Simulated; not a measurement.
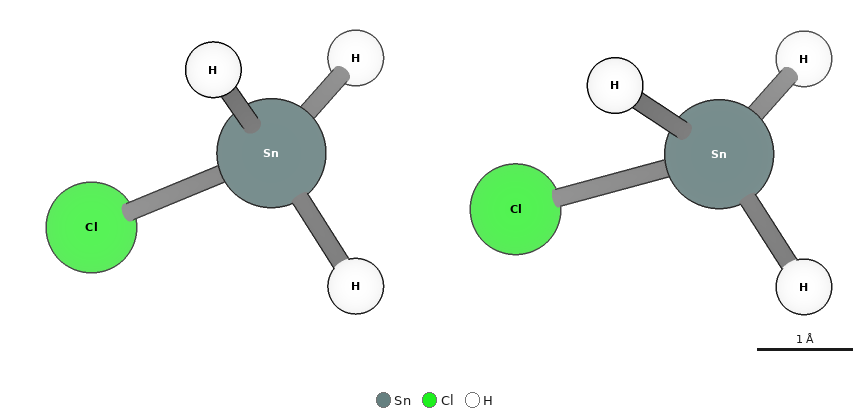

Two geometries of SnH3Cl, drawn at one scale. One is the start of a relaxation, the other its converged end. Style: ball-and-stick. Shown at a tilt.

The calculation used RKS PBE/def2-SVP. (no spin polarisation; force threshold 0.03 eV/Å; at most 50 steps)

Which of the two is the end point?

Answer. The left one is the relaxed one. The run was meant to prepare an end point of a later path (reaction) calculation, from a guessed geometry; whether the relaxed structure still is that end point isn't judged here. The atom that moves furthest after the best rigid fit is an H atom (0.46 Å). Largest moves by element: H 0.46 Å, Cl 0.37 Å, Sn 0.15 Å. Near-neighbour distances that change, for instance: Cl–Sn 2.393 → 2.378 Å. Among the angles between lasting bonds that change: Cl–Sn–H 76.9° → 106.4°, H–Sn–H 119.4° → 112.4°, Cl–Sn–H 111.7° → 106.4°. After 4 geometry steps the energy has fallen by 0.455 eV. The largest force component goes from 1.1 to 0.0072 eV/Å. The run took 4.4 s on 1 thread of Intel(R) Xeon(R) Platinum 8488C (Sapphire Rapids), on a shared host, peak memory 0.12 GiB.
